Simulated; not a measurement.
System: ThS, space group Fm-3m (No. 225), 2 atoms in the cell.

```yaml
crystal:
  lattice:
    - [0.00000, 2.86133, 2.86133]
    - [2.86133, 0.00000, 2.86133]
    - [2.86133, 2.86133, 0.00000]
  atoms:
    - { symbol: Th, position: [0.50000, 0.50000, 0.50000] }
    - { symbol: S, position: [0.00000, 0.00000, 0.00000] }
```

Method: DFT, LDA, all-electron PAW with datasets made for the crystal, scalar-relativistic, no spin polarisation, 10×10×10 k mesh, 300 eV cutoff, Fermi-Dirac smearing of 0.05 eV.

Predict the main features of the band structure. The path is Γ–X–U–K–Γ–L–W–X.

A metal: 3 bands cross the Fermi level along this path. The last band that the electron count would fill rises to 0.43 eV above the Fermi level at L, leaving holes there, and the next band dips to 0.57 eV below it at Γ, holding electrons: an overlap of 1.00 eV. Bands cross the Fermi level on Γ–X, U–K, K–Γ, Γ–L, L–W and W–X, and not on X–U. At Γ the nearest levels lie 0.57 eV below and 0.54 eV above the Fermi level.

The cell is at −6 GPa in this functional. Spin-orbit coupling is left out, which matters for Th.

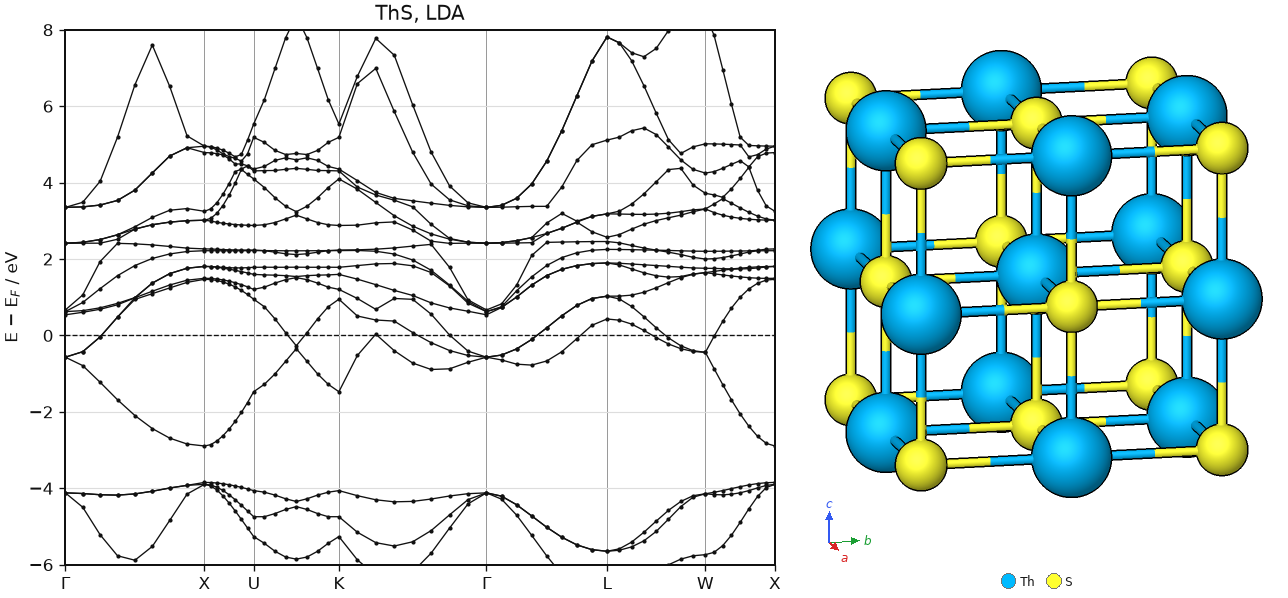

Band structure, beside the structure. Energies are counted from the Fermi level. The path runs straight from each named point to the next.

Timing: a run of the calculation behind this (2 atoms in its input) took 14 s of wall time on one thread (processor not recorded). The program was a development build.
